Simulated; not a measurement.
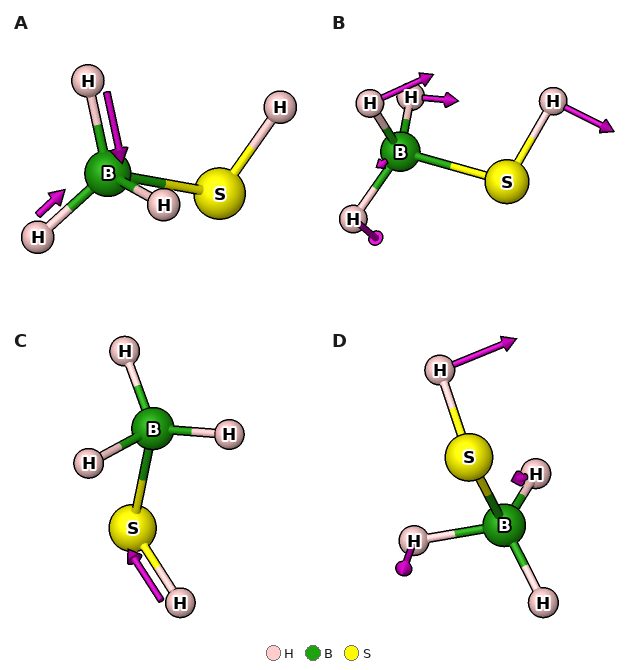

4 normal modes of one molecule or complex, as arrows. Charge 0, doublet. Harmonic vibrations computed with UKS PBE0-D4/def2-TZVP at a stationary point of the same level.

Match the panels to the wavenumbers 267 cm⁻¹, 904 cm⁻¹, 2502 cm⁻¹, 2685 cm⁻¹.

Answer. A: 2502 cm⁻¹, in-phase stretching of 2 B–H bonds
B: 904 cm⁻¹, angle bending
C: 2685 cm⁻¹, S–H stretching
D: 267 cm⁻¹

Run time: the PBE0-D4/def2-TZVP vibrational analysis behind this (6 atoms in its input) took 20 s (wall time) on 2 threads (processor not recorded). The program was a development build.
